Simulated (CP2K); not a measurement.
Isocyanoethylene has these distinct C atoms: C1 (bonded to N), C3 (bonded to C, N and H) and C4 (bonded to C and 2 H).

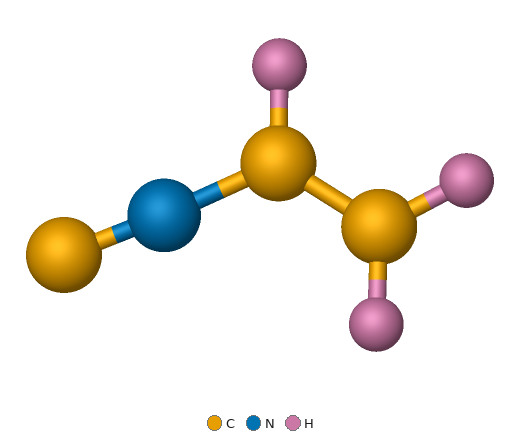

The molecule (carbon orange, nitrogen blue, hydrogen pink).

```xyz
7

C     0.2673   -0.1703    2.5037
N     0.1879    0.0876    1.3485
C     0.1161    0.4553    0.0188
C    -0.2174   -0.3944   -0.9601
H     0.3554    1.5028   -0.1669
H    -0.2560   -0.0442   -1.9892
H    -0.4533   -1.4368   -0.7547
```

Their partial C K spectra (CP2K XAS_TDP, all-electron GAPW, PBEh(45%), aug-cc-pVDZ, TDA, GW2X-corrected core level, no relativity) are given in random order, each times the number of alike atoms.

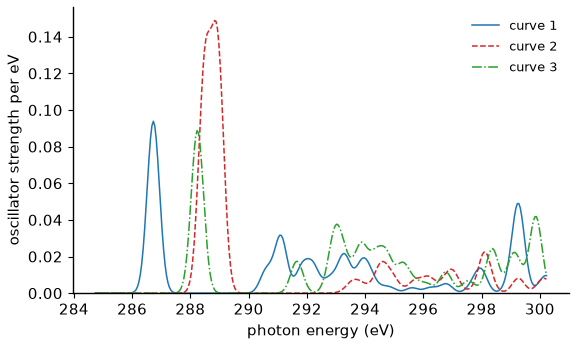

Gaussian full width 0.5 eV, oscillator strength per eV, alike atoms added, rows of zeros left out.

Question: Which curve belongs to which atom?

Curve 1: C4 (bonded to C and 2 H), leading line at 286.73 eV (f = 0.050 an atom), ionisation energy 292.90 eV, term value 6.17 eV. Curve 2: C1 (bonded to N), leading line at 288.50 eV (f = 0.064 an atom), ionisation energy 294.70 eV, term value 6.20 eV. Curve 3: C3 (bonded to C, N and H), leading line at 288.24 eV (f = 0.047 an atom), ionisation energy 294.26 eV, term value 6.02 eV. The leading line of an atom is its first one with 35 % of the strongest within 2.5 eV of its lowest line over the strength cut. A line lies at the core ionisation energy, which rises as an atom loses charge to its neighbours or to a π system, less the term value, which is large for a low π* or σ* orbital with weight on that atom.

Measured cost: 20 s on 2 threads of Arm Neoverse V2, shared host (CP2K, core-level spectrum, PBEh(45%), all-electron, C3H3N, 7 atoms, basis aug-cc-pVDZ).

[Banner, clock and machine lines of the logs are left out without a mark of their own.]

[Logs are printed without paths, hosts, clocks, repeated set-up lines and the standing remarks that a program may print on its own settings, such as how far it seeks lower states.]

[Hosts, paths, dates, database ids (printed as entryN), source tags and the programs' standing remarks are cut or masked in the printed files.]
